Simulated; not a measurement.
# HfGeW4: one candidate of a structure search, part 2 of 3

The task: take a trial cell of HfGeW4 to zero force and stress.

DFT PBE, scalar-relativistic, plane waves, PAW. Earlier steps stand in the parts before.

## (3) A loose first relaxation

input.yaml reads:

```yaml
crystal:
  lattice:
    - [4.03179885, 0.0, 0.0]
    - [-2.01589942, 3.49164022, 0.0]
    - [0.0, 0.0, 8.45253467]
  atoms:
    - { symbol: Hf, position: [0.0, 0.0, 0.0] }
    - { symbol: Ge, position: [0.0, 0.0, 0.5] }
    - { symbol: W, position: [0.33333333, 0.66666667, 0.0] }
    - { symbol: W, position: [0.66666667, 0.33333333, 0.0] }
    - { symbol: W, position: [0.0, 0.0, 0.70809922] }
    - { symbol: W, position: [0.0, 0.0, 0.29190078] }
basis:
  ecutwfc: 420
kpoints:
  mp_grid: { grid: [6, 6, 2] }
hamiltonian:
  xc: pbe
scf:
  occupations: { method: gaussian, width: 0.1 }
  lower_state_search: "off"
output:
  forces: true
  stress: true
  eigenvalues: true
relax:
  adjacent_minimum: "off"
  f_tol: 0.04
  max_steps: 70
  cell: { stress_tol: 0.4 }
```

Run with:

```console
dft run input.yaml --threads 1 --pin off --max-ram 2560MiB --backend cpu --events-out ev --progress --plain --runs-dir out
```

Standard output:

```text
Warning: RAYON_NUM_THREADS=1 ignored (pool sized by the plan → 1); use --threads N
Engine: dft, x86_64-unknown-linux-gnu
Pseudopotentials: kind: paw
Pseudopotential: Hf, paw, valence charge 26, recommended cutoff 420 eV (normal), Hf.paw
Pseudopotential: Ge, paw, valence charge 14, recommended cutoff 420 eV (normal), Ge.paw
Pseudopotential: W, paw, valence charge 14, recommended cutoff 420 eV (normal), W.paw
Functional definition: PBE
  parameter kappa = 0.804
  parameter beta = 0.06672455060314922
  exchange = pbe_x(kappa = kappa, mu = beta*pi^2/3)
  correlation = pbe_c(beta = beta)
Crystal: 6 atoms, lattice volume = 118.991 Å³
Basis set: ecut = 420 eV, 2345 PW (Γ), exchange–correlation on 54×54×120 points (8 copies of the dense FFT grid, shifted against one another)
Bands: 58, of which v1, the nominal top of the filled ones, is band 48 counted from 1 (47 counted from 0)
Symmetry: 24 space group operations
Space group: P6/mmm (ITA 191), of the structure as read, at distance tolerance 4.9e-5 Å
k-points: 14 of 72
Non-local potential: Hf, projectors of the file, l = 0: 3, l = 1: 2, l = 2: 2, l = 3: 3
Non-local potential: Ge, projectors of the file, l = 0: 2, l = 1: 2, l = 2: 3, l = 3: 1
Non-local potential: W, projectors of the file, l = 0: 3, l = 1: 2, l = 2: 2, l = 3: 1
PAW form: soft (Blöchl's): semilocal exchange-correlation on the pseudo side does not see the compensation charge
PAW one-centre angular grid: Hf, 590 points (default); XC on 64 Gauss nodes
PAW one-centre angular grid: Ge, 590 points (default); XC on 64 Gauss nodes
PAW one-centre angular grid: W, 590 points (default); XC on 64 Gauss nodes
Initial density: superposition of atomic densities (neutral atoms: chi_scale 0, normalization atom), corrected by the library's trained network
Initial wavefunctions: pseudopotential atomic-orbital guess
Functional: x = pbe(κ = 0.804, μ = 0.2195149727645171), c = pbe(β = 0.06672455060314922)
SCF iter   1: F=—  HF=-61518.991664 eV  |F-HF|=—  |Δ(HF+E_count)|=         —  Δρ=2.48e-2  dr2=1.62e0  ethr=1.77e-3  ⟨swp⟩=6.6  Hψ=3196  notcnv=0
preconditioner: auto → LDOS  [metal: Δε(μ)=0.101 eV  Ē_g=11.006 eV  σ=0.100 eV  W_gap=0.48  n_scr=36 (ndim 8)  ℏωp=25.5 eV  f_vac=0.035  D(μ)=3.55/eV (n_scr^D=24)  β→1.0]
SCF iter   2: F=—  HF=-61518.885628 eV  |F-HF|=—  |Δ(HF+E_count)|=   1.06e-1  Δρ=1.84e-2  dr2=1.36e0  ethr=1.68e-3  ⟨swp⟩=2.9  Hψ=1430  notcnv=0  defer=32
SCF iter   3: F=—  HF=-61518.752525 eV  |F-HF|=—  |Δ(HF+E_count)|=   1.33e-1  Δρ=2.76e-3  dr2=2.43e-2  ethr=1.41e-3  ⟨swp⟩=2.1  Hψ=1023  notcnv=0  defer=33
SCF iter   4: F=—  HF=-61518.750671 eV  |F-HF|=—  |Δ(HF+E_count)|=   1.85e-3  Δρ=1.44e-3  dr2=3.10e-3  ethr=2.53e-5  ⟨swp⟩=2.0  Hψ=1228  notcnv=0  defer=32
SCF iter   5: F=—  HF=-61518.750052 eV  |F-HF|=—  |Δ(HF+E_count)|=   6.19e-4  Δρ=5.75e-4  dr2=3.57e-4  ethr=3.23e-6  ⟨swp⟩=2.0  Hψ=1221  notcnv=0  defer=32
SCF iter   6: F=—  HF=-61518.750018 eV  |F-HF|=—  |Δ(HF+E_count)|=   3.40e-5  Δρ=2.76e-4  dr2=1.58e-4  ethr=3.72e-7  ⟨swp⟩=2.1  Hψ=1358  notcnv=0  defer=32
SCF iter   7: F=—  HF=-61518.749991 eV  |F-HF|=—  |Δ(HF+E_count)|=   2.75e-5  Δρ=8.82e-5  dr2=2.37e-5  ethr=1.65e-7  ⟨swp⟩=2.0  Hψ=1373  notcnv=0  defer=32
SCF iter   8: F=—  HF=-61518.749952 eV  |F-HF|=—  |Δ(HF+E_count)|=   3.86e-5  Δρ=3.00e-5  dr2=1.09e-6  ethr=2.47e-8  ⟨swp⟩=2.0  Hψ=1165  notcnv=0  defer=32
SCF iter   9: F=—  HF=-61518.749952 eV  |F-HF|=—  |Δ(HF+E_count)|=   6.87e-8  Δρ=1.04e-5  dr2=1.10e-7  ethr=1.14e-9  ⟨swp⟩=2.0  Hψ=1176  notcnv=0  defer=32
SCF iter  10: F=-61518.749952 eV  HF=-61518.749952 eV  |F-HF|=4.02e-9  |Δ(HF+E_count)|=   2.29e-8  Δρ=2.33e-6  dr2=6.93e-9  ethr=1.04e-10  ⟨swp⟩=10.1  Hψ=3037  notcnv=0
SCF 1 converged in 10 iterations: F = -61518.749952 eV  dr2 = 6.93e-9
relax step   1: F+E_penalty+E_count = -61518.74995214 eV  Δ(F+E_penalty+E_count) = +0.000e0 eV  max|allowed force component| = 3.452e1 eV/Å  Δτ_max = 0.0000 Å  P = +97.976 GPa  Ω = 118.991 Å³  (10 SCF iters, dr2 threshold 1.00e-7 eV, accepted)
Crystal: 6 atoms, lattice volume = 126.768 Å³
Basis set: ecut = 420 eV, 2441 PW (Γ), exchange–correlation on 54×54×120 points (8 copies of the dense FFT grid, shifted against one another)
Initial density: handed on by an earlier stage of this run
Initial wavefunctions: those handed on with the density
iter 1 solved again at ethr=1.82e-3 eV; its pass at ethr=3.10e-3 eV (dr2=1.75e0 eV) is discarded
SCF iter   1: F=—  HF=-61531.295656 eV  |F-HF|=—  |Δ(HF+E_count)|=         —  Δρ=2.44e-2  dr2=1.75e0  ethr=1.82e-3  ⟨swp⟩=1.0  Hψ=4151  notcnv=0
preconditioner: auto → LDOS  [metal: Δε(μ)=0.026 eV  Ē_g=10.502 eV  σ=0.100 eV  W_gap=0.14  n_scr=36 (ndim 8)  ℏωp=24.7 eV  f_vac=0.063  D(μ)=6.47/eV (n_scr^D=50)  β→1.0]
SCF iter   2: F=—  HF=-61531.104220 eV  |F-HF|=—  |Δ(HF+E_count)|=   1.91e-1  Δρ=1.31e-2  dr2=4.74e-1  ethr=1.82e-3  ⟨swp⟩=3.1  Hψ=1638  notcnv=0
SCF iter   3: F=—  HF=-61530.997057 eV  |F-HF|=—  |Δ(HF+E_count)|=   1.07e-1  Δρ=3.49e-3  dr2=1.93e-2  ethr=4.94e-4  ⟨swp⟩=2.4  Hψ=1625  notcnv=0  defer=33
SCF iter   4: F=—  HF=-61530.989258 eV  |F-HF|=—  |Δ(HF+E_count)|=   7.80e-3  Δρ=1.06e-3  dr2=1.91e-3  ethr=2.02e-5  ⟨swp⟩=2.0  Hψ=1347  notcnv=0  defer=33
SCF iter   5: F=—  HF=-61530.989083 eV  |F-HF|=—  |Δ(HF+E_count)|=   1.75e-4  Δρ=4.45e-4  dr2=4.95e-4  ethr=1.99e-6  ⟨swp⟩=2.0  Hψ=1400  notcnv=0  defer=33
SCF iter   6: F=—  HF=-61530.989003 eV  |F-HF|=—  |Δ(HF+E_count)|=   7.97e-5  Δρ=1.76e-4  dr2=6.66e-5  ethr=5.16e-7  ⟨swp⟩=2.0  Hψ=1237  notcnv=0  defer=33
SCF iter   7: F=—  HF=-61530.989008 eV  |F-HF|=—  |Δ(HF+E_count)|=   5.17e-6  Δρ=5.28e-5  dr2=6.49e-6  ethr=6.93e-8  ⟨swp⟩=2.0  Hψ=1260  notcnv=0  defer=33
SCF iter   8: F=-61530.989008 eV  HF=-61530.989008 eV  |F-HF|=8.51e-9  |Δ(HF+E_count)|=   2.74e-7  Δρ=1.34e-5  dr2=2.27e-7  ethr=6.25e-10  ⟨swp⟩=9.6  Hψ=4283  notcnv=0
SCF 2 converged in 8 iterations: F = -61530.989008 eV  dr2 = 2.27e-7
relax step   2: F+E_penalty+E_count = -61530.98900805 eV  Δ(F+E_penalty+E_count) = -1.224e1 eV  max|allowed force component| = 9.687e0 eV/Å  Δτ_max = 0.1950 Å  P = +58.175 GPa  Ω = 126.768 Å³  energy of the carried Pulay correction = -5.536e-3 eV  (8 SCF iters, dr2 threshold 6.00e-7 eV, accepted)
Crystal: 6 atoms, lattice volume = 144.122 Å³
Basis set: ecut = 420 eV, 2797 PW (Γ), exchange–correlation on 54×54×120 points (8 copies of the dense FFT grid, shifted against one another)
SCF iter   1: F=—  HF=-61536.964293 eV  |F-HF|=—  |Δ(HF+E_count)|=         —  Δρ=3.54e-2  dr2=1.44e1  ethr=3.10e-3  ⟨swp⟩=7.8  Hψ=3129  notcnv=0
preconditioner: auto → LDOS  [metal: Δε(μ)=0.030 eV  Ē_g=9.910 eV  σ=0.100 eV  W_gap=0.17  n_scr=36 (ndim 8)  ℏωp=23.1 eV  f_vac=0.090  D(μ)=7.22/eV (n_scr^D=68)  β→1.0]
SCF iter   2: F=—  HF=-61536.227542 eV  |F-HF|=—  |Δ(HF+E_count)|=   7.37e-1  Δρ=1.34e-2  dr2=8.91e-1  ethr=3.10e-3  ⟨swp⟩=2.9  Hψ=1277  notcnv=0  defer=32
SCF iter   3: F=—  HF=-61536.125117 eV  |F-HF|=—  |Δ(HF+E_count)|=   1.02e-1  Δρ=7.26e-3  dr2=1.85e-1  ethr=9.28e-4  ⟨swp⟩=3.0  Hψ=1570  notcnv=0  defer=36
SCF iter   4: F=—  HF=-61536.084623 eV  |F-HF|=—  |Δ(HF+E_count)|=   4.05e-2  Δρ=1.03e-3  dr2=1.12e-3  ethr=1.93e-4  ⟨swp⟩=2.1  Hψ=1520  notcnv=0  defer=34
SCF iter   5: F=—  HF=-61536.085065 eV  |F-HF|=—  |Δ(HF+E_count)|=   4.41e-4  Δρ=5.01e-4  dr2=4.19e-4  ethr=1.16e-6  ⟨swp⟩=2.2  Hψ=1471  notcnv=0  defer=32
SCF iter   6: F=—  HF=-61536.084814 eV  |F-HF|=—  |Δ(HF+E_count)|=   2.50e-4  Δρ=1.16e-4  dr2=1.75e-5  ethr=4.37e-7  ⟨swp⟩=3.0  Hψ=1477  notcnv=0  defer=32
SCF iter   7: F=—  HF=-61536.084821 eV  |F-HF|=—  |Δ(HF+E_count)|=   6.61e-6  Δρ=4.56e-5  dr2=2.33e-6  ethr=1.83e-8  ⟨swp⟩=2.0  Hψ=1398  notcnv=0  defer=32
SCF iter   8: F=-61536.084821 eV  HF=-61536.084821 eV  |F-HF|=1.06e-7  |Δ(HF+E_count)|=   1.91e-7  Δρ=1.61e-5  dr2=5.28e-7  ethr=6.25e-10  ⟨swp⟩=11.6  Hψ=3978  notcnv=0
SCF 3 converged in 8 iterations: F = -61536.084821 eV  dr2 = 5.28e-7
relax step   3: F+E_penalty+E_count = -61536.08482091 eV  Δ(F+E_penalty+E_count) = -5.096e0 eV  max|allowed force component| = 5.408e0 eV/Å  Δτ_max = 0.0472 Å  P = +27.221 GPa  Ω = 144.122 Å³  energy of the carried Pulay correction = -1.671e-2 eV  (8 SCF iters, dr2 threshold 6.00e-7 eV, accepted)
[... 13 lines left out ...]
relax step   4: F+E_penalty+E_count = -61538.47677606 eV  Δ(F+E_penalty+E_count) = -2.392e0 eV  max|allowed force component| = 1.964e0 eV/Å  Δτ_max = 0.0671 Å  P = +8.244 GPa  Ω = 162.614 Å³  energy of the carried Pulay correction = -2.713e-2 eV  (9 SCF iters, dr2 threshold 6.00e-7 eV, accepted)
[... 12 lines left out ...]
relax step   5: F+E_penalty+E_count = -61538.81620017 eV  Δ(F+E_penalty+E_count) = -3.394e-1 eV  max|allowed force component| = 2.935e-2 eV/Å  Δτ_max = 0.0706 Å  P = -3.751 GPa  Ω = 182.600 Å³  energy of the carried Pulay correction = -3.699e-2 eV  (8 SCF iters, dr2 threshold 6.00e-7 eV, accepted)
[... 13 lines left out ...]
relax step   6: F+E_penalty+E_count = -61538.90963643 eV  Δ(F+E_penalty+E_count) = -9.344e-2 eV  max|allowed force component| = 4.974e-2 eV/Å  Δτ_max = 0.0019 Å  P = +0.481 GPa  Ω = 174.493 Å³  energy of the carried Pulay correction = -3.315e-2 eV  (8 SCF iters, dr2 threshold 6.00e-7 eV, accepted)
[... 10 lines left out ...]
relax step   7: F+E_penalty+E_count = -61538.91055795 eV  Δ(F+E_penalty+E_count) = -9.215e-4 eV  max|allowed force component| = 6.574e-3 eV/Å  Δτ_max = 0.0011 Å  P = +0.027 GPa  Ω = 175.283 Å³  energy of the carried Pulay correction = -3.353e-2 eV  (6 SCF iters, dr2 threshold 5.82e-7 eV, accepted)
[... 15 lines left out ...]
relax step   8: F+E_penalty+E_count = -61539.02156926 eV  Δ(F+E_penalty+E_count) = -1.110e-1 eV  max|allowed force component| = 9.215e-3 eV/Å  Δτ_max = 0.0000 Å  P = +1.033 GPa  Ω = 175.283 Å³  stress off target by 1.07e0 GPa  SCF on the basis re-selected at this cell (its energy is not comparable with the rows above)  (10 SCF iters)
[... 13 lines left out ...]
relax step   9: F+E_penalty+E_count = -61539.02800360 eV  Δ(F+E_penalty+E_count) = -6.434e-3 eV  max|allowed force component| = 3.473e-3 eV/Å  Δτ_max = 0.0018 Å  P = +0.148 GPa  Ω = 177.144 Å³  energy of the carried Pulay correction = -4.689e-4 eV  (7 SCF iters, dr2 threshold 6.00e-7 eV, accepted)
Basis set: ecut = 420 eV, 3471 PW (Γ), exchange–correlation on 64×64×144 points (8 copies of the dense FFT grid, shifted against one another)
iter 1 solved again at ethr=5.52e-7 eV; its pass at ethr=3.10e-3 eV (dr2=5.30e-4 eV) is discarded
SCF iter   1: F=—  HF=-61539.026480 eV  |F-HF|=—  |Δ(HF+E_count)|=         —  Δρ=1.92e-4  dr2=2.41e-6  ethr=5.52e-7  ⟨swp⟩=3.2  Hψ=4826  notcnv=0
preconditioner: auto → LDOS  [metal: Δε(μ)=0.037 eV  Ē_g=6.162 eV  σ=0.100 eV  W_gap=0.20  n_scr=36 (ndim 8)  ℏωp=18.9 eV  f_vac=0.151  D(μ)=10.17/eV (n_scr^D=110)  β→1.0]
SCF iter   2: F=—  HF=-61539.028499 eV  |F-HF|=—  |Δ(HF+E_count)|=   2.02e-3  Δρ=9.19e-6  dr2=7.04e-7  ethr=2.51e-9  ⟨swp⟩=3.1  Hψ=1475  notcnv=0
SCF iter   3: F=—  HF=-61539.028499 eV  |F-HF|=—  |Δ(HF+E_count)|=   1.99e-7  Δρ=5.05e-6  dr2=1.48e-7  ethr=7.34e-10  ⟨swp⟩=2.0  Hψ=1164  notcnv=0
SCF iter   4: F=—  HF=-61539.028499 eV  |F-HF|=—  |Δ(HF+E_count)|=   1.14e-7  Δρ=4.58e-6  dr2=5.66e-8  ethr=1.54e-10  ⟨swp⟩=2.1  Hψ=1417  notcnv=0
SCF iter   5: F=—  HF=-61539.028499 eV  |F-HF|=—  |Δ(HF+E_count)|=   7.68e-8  Δρ=2.29e-6  dr2=1.42e-8  ethr=5.89e-11  ⟨swp⟩=2.0  Hψ=1410  notcnv=0
SCF iter   6: F=-61539.028499 eV  HF=-61539.028499 eV  |F-HF|=6.55e-10  |Δ(HF+E_count)|=   2.48e-8  Δρ=5.10e-7  dr2=1.05e-9  ethr=4.00e-12  ⟨swp⟩=3.1  Hψ=3342  notcnv=0
SCF 10 converged in 6 iterations: F = -61539.028499 eV  dr2 = 1.05e-9
relax step  10: F+E_penalty+E_count = -61539.02849877 eV  Δ(F+E_penalty+E_count) = -4.952e-4 eV  max|allowed force component| = 3.191e-3 eV/Å  Δτ_max = 0.0000 Å  P = +0.146 GPa  Ω = 177.144 Å³  stress off target by 1.59e-1 GPa  SCF on the basis re-selected at this cell (its energy is not comparable with the rows above)  (6 SCF iters)
basis re-selected at this cell: Δ(F+E_penalty+E_count) = -4.952e-4 eV, ΔP = -0.002 GPa vs the last step (what re-selecting the basis moved, of the pressure what is left beyond the Pulay correction that the steps carried, after the strain that the cell walked since its last selection, with what the two solves' SCF thresholds leave and, on support functions, any second-order correction that the steps lacked; it is no measure of the basis error at this ecutwfc). The dense FFT grid was sized anew with the basis: this SCF ran on 32×32×72 points, the steps before it on 32×32×64, so part of this shift can come from that change (see relax.cell in the input reference). This SCF's stress stands 1.59e-1 GPa from its target on what of the cell is left free (relax.cell.stress_tol is 4.00e-1 GPa) and its largest allowed force component is 3.19e-3 eV/Å (relax.f_tol is 4.00e-2 eV/Å): within both
SCF converged after 6 iterations
Free energy (F): -61539.028499 eV
Harris-Foulkes:  -61539.028499 eV  (|F-HF|=6.55e-10)
Internal energy: -61538.977642 eV  (E = F + TS)
E sigma→0 (E₀):  -61539.003070 eV
Entropy (-TS):   -0.050857 eV (-8.476 meV/atom)
Fermi energy:    9.693728 eV
--- Per-component energies (eV) ---
  E_band       = -1343.532450
  E_kinetic    = 2333.164054
  E_local      = -21132.600567  (includes V_loc(G=0)·N_el)
  E_nonlocal   = -810.624369
  E_hartree    = 9469.346582
  E_xc         = -1432.190773
  E_vxc        = -1270.871185  (∫ρ·V_xc dr)
  E_paw        = -43202.952886  (= ΣΔE_a)
  E_vpaw       = 598.707161  (= ΣTr[D̂ρ^β])
  E_aug_tail   = 0.000068  (compensation charges beyond the density's cutoff)
  E_ewald      = -6763.119751
  E_smearing   = -0.050857  (= −TS)
  E_closure    = -0.000000  (closes the sum)
  Σ components = -61539.028499   (vs F -61539.028499, Δ=0.00e0)
--- Forces (eV/Å), atoms counted from 1 ---
  atom   1  Hf    -0.00000000     0.00000000     0.00000000
  atom   2  Ge    -0.00000000    -0.00000000     0.00000000
  atom   3  W      0.00000000     0.00000000    -0.00000000
  atom   4  W     -0.00000000    -0.00000000     0.00000000
  atom   5  W     -0.00000000    -0.00000000    -0.00319097
  atom   6  W      0.00000000     0.00000000     0.00319097
  max |Σ_I F_I| component: 4.63e-18 eV/Å
--- Stress (GPa, compression-positive) ---
        0.158547       0.000000       0.000000
        0.000000       0.158547       0.000000
        0.000000       0.000000       0.121673
  P = ⅓ Tr σ = 0.1463 GPa (1.463 kbar)
--- Band table (eV; the first three rows and the last of 14) ---
  k-point 0: bands = ["-64.3991", "-64.3984", "-64.1220", "-63.9980", "-50.8577", "-28.7629", "-28.6777", "-28.6777", "-28.6752", "-28.6752", "-28.6695", "-28.6695", "-28.6234", "-28.5194", "-28.3450", "-27.9694", "-27.9694", "-19.8630", "-19.7131", "-19.7131", "-14.5405", "-14.5405", "-14.4922", "-14.4739", "-14.4739", "-0.8736", "-0.8528", "-0.8528", "-0.7989", "-0.7989", "-0.7639", "-0.7475", "1.3987", "2.9271", "6.1863", "6.9568", "7.3473", "7.3473", "7.8773", "7.8773", "7.9497", "8.1278", "8.2709", "8.2709", "8.6695", "8.6695", "9.6429", "9.6429", "9.6765", "9.6765", "10.4540", "10.4540", "11.0022", "11.4359", "11.4359", "11.5268", "11.5268", "11.8190"]
  k-point 1: bands = ["-64.3990", "-64.3985", "-64.1220", "-63.9980", "-50.8577", "-28.7693", "-28.6779", "-28.6779", "-28.6750", "-28.6750", "-28.6695", "-28.6695", "-28.6163", "-28.5198", "-28.3451", "-27.9694", "-27.9694", "-19.8645", "-19.7131", "-19.7131", "-14.5405", "-14.5405", "-14.4906", "-14.4739", "-14.4739", "-0.8759", "-0.8528", "-0.8528", "-0.7989", "-0.7989", "-0.7639", "-0.7475", "1.5541", "2.7772", "5.6818", "7.1523", "7.2227", "7.2227", "7.4240", "7.8745", "7.8745", "8.4832", "8.4832", "8.6741", "8.6741", "9.6440", "9.6882", "9.6882", "10.1523", "10.1523", "10.4025", "10.4025", "10.4286", "10.4286", "10.9287", "11.0031", "11.5394", "11.5394"]
  k-point 2: bands = ["-64.3991", "-64.3984", "-64.1147", "-64.0054", "-50.8585", "-28.7602", "-28.7086", "-28.6845", "-28.6769", "-28.6753", "-28.6671", "-28.6377", "-28.6230", "-28.5098", "-28.3560", "-27.9844", "-27.9398", "-19.8645", "-19.7332", "-19.7063", "-14.5405", "-14.5403", "-14.4922", "-14.4740", "-14.4739", "-0.8744", "-0.8544", "-0.8524", "-0.7976", "-0.7971", "-0.7642", "-0.7504", "1.4794", "3.3967", "6.3159", "6.8076", "6.9093", "7.2038", "7.2978", "7.8921", "7.9714", "8.1116", "8.3674", "8.5440", "8.5745", "8.7025", "9.2167", "9.5076", "9.8296", "9.8929", "10.3297", "10.4927", "10.9772", "11.0276", "11.5077", "11.5348", "11.5913", "11.8049"]
  k-point 13: bands = ["-64.3990", "-64.3985", "-64.0601", "-64.0601", "-50.8613", "-28.7587", "-28.7562", "-28.6802", "-28.6802", "-28.6785", "-28.6785", "-28.6146", "-28.4352", "-28.4352", "-28.3303", "-28.3303", "-27.8240", "-19.8711", "-19.7244", "-19.7244", "-14.5401", "-14.5401", "-14.4903", "-14.4741", "-14.4741", "-0.8800", "-0.8525", "-0.8525", "-0.7923", "-0.7923", "-0.7626", "-0.7580", "1.8856", "5.2532", "5.4360", "5.4360", "6.1431", "6.4764", "6.4764", "7.0254", "8.2015", "8.2015", "8.4444", "8.4444", "9.2565", "9.3305", "9.3305", "9.8655", "9.8655", "10.5343", "10.5463", "10.8979", "10.8979", "11.3796", "11.3796", "11.8318", "11.8318", "12.3540"]
--- Relaxed structure (8 steps of the walk, 8 accepted, 2 SCFs on fresh bases) ---
  F+E_penalty+E_count = -61539.02849877 eV   max|allowed force component| = 3.191e-3 eV/Å   (the final SCF, on the basis selected at the relaxed cell)
  cell:  # Å, volume = 177.1444 Å³
    - [4.6198797088898775, -3.3078144602208733e-9, 1.2629639347550667e-32]
    - [-2.3099398515802867, 4.000933191980798, -3.398130113129497e-33]
    - [2.6477626626364563e-32, 7.060698694181868e-33, 9.583752343345973]
  atoms:
    - { symbol: Hf, position: [1.5778050462456823e-34, -4.668347033378936e-35, 2.7364154362418514e-19] }
    - { symbol: Ge, position: [1.1576945353207124e-34, 2.2551707366129398e-35, 0.5] }
    - { symbol: W, position: [0.33333333333333337, 0.6666666666666669, 2.736415436241852e-19] }
    - { symbol: W, position: [0.6666666666666665, 0.33333333333333337, 2.7364154362418514e-19] }
    - { symbol: W, position: [2.137097693795849e-33, 6.149290388665454e-34, 0.7529147861546528] }
    - { symbol: W, position: [-2.3633483637758697e-33, -4.882372822860421e-34, 0.2470852138453472] }
```

Run time: 3.1 min. Hardware: 1 thread of Intel Xeon at 2.50GHz (Skylake/Cascade Lake), shared host; peak memory 0.54 GiB.

The steps of the relaxation:

```csv
step,E - E(step 1) (eV/cell),largest force component (eV/Å),pressure (GPa),volume (Å³)
1,0.0000,34.5197,97.98,118.99
2,-12.2391,9.6874,58.18,126.77
3,-17.3349,5.4084,27.22,144.12
4,-19.7268,1.9643,8.24,162.61
5,-20.0662,0.0293,-3.75,182.60
6,-20.1597,0.0497,0.48,174.49
7,-20.1606,0.0066,0.03,175.28
8,-20.2716,0.0092,1.03,175.28
9,-20.2781,0.0035,0.15,177.14
10,-20.2785,0.0032,0.15,177.14
```

Step 1 is the start. Steps 8, 10 each repeat the geometry before them on a plane-wave basis chosen anew, so the energy can jump there without any move.

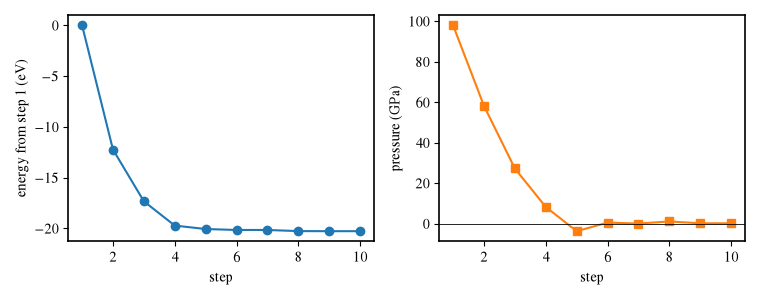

Energy and pressure along the relaxation.

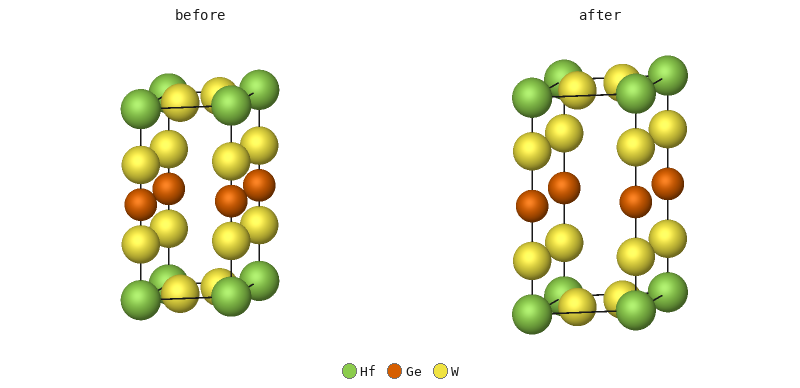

The structure before (left) and after (right) the relaxation, drawn at the same scale.

|  | before | after | change |
| --- | --- | --- | --- |
| a (Å) | 4.032 | 4.620 | +14.6 % |
| b (Å) | 4.032 | 4.620 | +14.6 % |
| c (Å) | 8.453 | 9.584 | +13.4 % |
| volume (Å³/atom) | 19.83 | 29.52 | +48.9 % |
| shortest distance (Å) | 1.759 | 2.368 | +34.6 % |
| space group (0.01 Å) | P6/mmm | P6/mmm | same |

The run keeps the 24 symmetry operations of the start, so it could not have lowered the symmetry.

[end of part 2 of 3]
